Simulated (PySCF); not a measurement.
# C2H5Al (AlH2(vinyl)): a chain of runs

Aim: a transition-state search (B97-2/6-31G*), then a single-point energy, then a single-point energy (CCSD(T)/ANO-R1) of C2H5Al (AlH2(vinyl)). Input form: a Python script.

The calculation is run with PySCF 2.14.0.

**1. The system as given**

C2H5Al has 8 atoms, charge 0, and is taken as a singlet. As SMILES, `[H][Al]([H])[CH]=C`. The run starts from this shape.

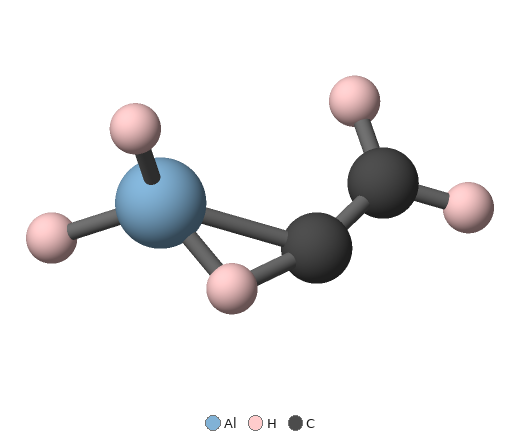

The structure, seen from a chosen angle (aluminium light blue, hydrogen pink, carbon dark grey).

**2. A saddle-point search at B97-2/6-31G(d) (density fitting with cc-pvqz-jkfit, spherical functions, max memory mb 1860) (run 1)**

Contents of start.xyz:

```xyz
8

Al     0.757880     1.243210    -0.412700
H      2.305620     1.330790    -0.372710
H      0.067510     2.631930    -0.426090
C     -0.236320    -0.470400    -0.432500
C     -0.683170    -1.072300     0.678100
H      0.322625     0.360506    -1.286564
H     -0.522550    -0.646370     1.659470
H     -1.224290    -2.011190     0.668610
```

Contents of input.py:

```python
from pyscf import gto, dft
from pyscf.geomopt.geometric_solver import kernel as optimise

mol = gto.M(
    atom='start.xyz',
    max_memory=1860,
    charge=0,
    basis='6-31g*',
    verbose=3,
    spin=0,
)

mf = dft.RKS(mol)
mf.xc = 'b97-2'
mf = mf.density_fit(auxbasis='cc-pvqz-jkfit')
converged, mol_eq = optimise(mf, maxsteps=60, transition=True, hessian=True)
print('converged:', converged)
print(mol_eq.tostring())

mf.reset(mol_eq)
mol = mol_eq
mf.kernel()
e_tot = mf.e_tot
print(f'total energy: {e_tot:.8f} hartree')
```

Run with:

```sh
$ OMP_NUM_THREADS=1 python input.py
```

Standard output:

```text
converged SCF energy = -321.338994035007

[... 82 lines left out ...]
Zero-point vibrational energy:                                   30.8127 kcal/mol
[... 240 lines left out ...]
converged SCF energy = -321.433151501129
[... 285 lines left out ...]
converged SCF energy = -321.463692291888
[... 289 lines left out ...]
converged SCF energy = -321.463114093817
[... 287 lines left out ...]
converged SCF energy = -321.464876061604
[... 234 lines left out ...]
Geometry optimization failed to converge in 60 iterations
[... 6 lines left out ...]
converged SCF energy = -321.465892380505
total energy: -321.46589238 hartree
```

It took 5.2 min on 1 thread of Arm Neoverse V2, shared host; peak memory 0.82 GiB.

The iterations ended before the threshold was met.

**3. The energy at B97-2/6-31G(d) (density fitting with cc-pvqz-jkfit, spherical functions, max memory mb 1860) (run 4)**

Contents of mol.xyz:

```xyz
8

Al     0.757880     1.243210    -0.412700
H      2.305620     1.330790    -0.372710
H      0.067510     2.631930    -0.426090
C     -0.236320    -0.470400    -0.432500
C     -0.683170    -1.072300     0.678100
H     -0.464670    -1.005660    -1.362180
H     -0.522550    -0.646370     1.659470
H     -1.224290    -2.011190     0.668610
```

Contents of input.py:

```python
from pyscf import gto, dft

mol = gto.M(
    atom='mol.xyz',
    charge=0,
    basis='6-31g*',
    max_memory=1860,
    spin=0,
    verbose=3,
)

mf = dft.RKS(mol)
mf.xc = 'b97-2'
mf = mf.density_fit(auxbasis='cc-pvqz-jkfit')
mf.kernel()

energy = mf.e_tot
print('Final energy', energy)
```

Run with:

```sh
$ OMP_NUM_THREADS=1 python input.py
```

Standard output:

```text
converged SCF energy = -321.553294173549
Final energy -321.5532941735485
```

Run time: 3.3 s. Hardware: 1 thread of Arm Neoverse V2, shared host; peak memory 0.28 GiB.

**4. A single-point energy at CCSD(T)/ANO-R1 (max memory mb 1860) (run 6)**

start.xyz, as its differences from that of step 2:

```diff
@@ -7,3 +7,3 @@
 C     -0.683170    -1.072300     0.678100
-H      0.322625     0.360506    -1.286564
+H     -0.464670    -1.005660    -1.362180
 H     -0.522550    -0.646370     1.659470
```

Contents of input.py:

```python
from pyscf import gto, scf, cc

molecule = gto.M(
    atom='start.xyz',
    verbose=3,
    basis='ano-r1',
    max_memory=1860,
    spin=0,
)

mf = scf.RHF(molecule)
mf.kernel()

mycc = cc.CCSD(mf, frozen=7)
mycc.kernel()
e_t = mycc.ccsd_t()
e_tot = mycc.e_tot + e_t
print('E = %.10f Eh' % e_tot)
mf.analyze()
```

Run with:

```sh
$ OMP_NUM_THREADS=1 python input.py
```

Standard output:

```text
converged SCF energy = -320.44555525374
[... 14 lines left out ...]
MO #11  energy= -0.580096322296835 occ= 2
[... 11 lines left out ...]
MO #23  energy= 0.299342074982585  occ= 0
[... 11 lines left out ...]
MO #35  energy= 0.926080741643728  occ= 0
[... 11 lines left out ...]
MO #47  energy= 1.59211883131572   occ= 0
[... 11 lines left out ...]
MO #59  energy= 2.35940204543308   occ= 0
[... 11 lines left out ...]
MO #71  energy= 4.26357068215434   occ= 0
[... 9 lines left out ...]
Dipole moment(X, Y, Z, Debye): -0.43185, -0.72868,  0.05231
```

Wall time 11 s (1 thread of Arm Neoverse V2, shared host); peak memory 0.24 GiB.

**5. What came out**

```
                                                          quantity                      value
                                 run 4, B97-2/6-31G*: total energy              -321.55329 Eh
                                run 4, B97-2/6-31G*: dipole moment                     0.77 D
                                  run 4, B97-2/6-31G*: HOMO energy                   -7.23 eV
                                  run 4, B97-2/6-31G*: LUMO energy                   -1.39 eV
                                run 4, B97-2/6-31G*: HOMO–LUMO gap                    5.85 eV
                               run 6, CCSD(T)/ANO-R1: total energy              -320.83774 Eh
       run 6, CCSD(T)/ANO-R1: dipole moment (Hartree–Fock density)                     0.85 D
        run 6, CCSD(T)/ANO-R1: HOMO energy (Hartree–Fock orbitals)                  -10.05 eV
        run 6, CCSD(T)/ANO-R1: LUMO energy (Hartree–Fock orbitals)                    1.09 eV
      run 6, CCSD(T)/ANO-R1: HOMO–LUMO gap (Hartree–Fock orbitals)                   11.14 eV
run 6, CCSD(T)/ANO-R1: correlation energy (7 core orbitals frozen)                 -392.2 mEh
                             run 6, CCSD(T)/ANO-R1: (T) correction                 -12.81 mEh
                              run 6, CCSD(T)/ANO-R1: T1 diagnostic                      0.010
                                               run 1, B97-2/6-31G*  no result (not converged)
```

**Reading.** Mulliken charges (run 4, B97-2/6-31G*) run from -0.36 on C5 to +0.43 on Al1; they depend strongly on the basis. The triples (run 6, CCSD(T)/ANO-R1) make up 3.3 % of the correlation energy. The basis (run 6, CCSD(T)/ANO-R1) was made for a relativistic Hamiltonian, but the run is non-relativistic. 1 of the 3 runs gave no usable result.
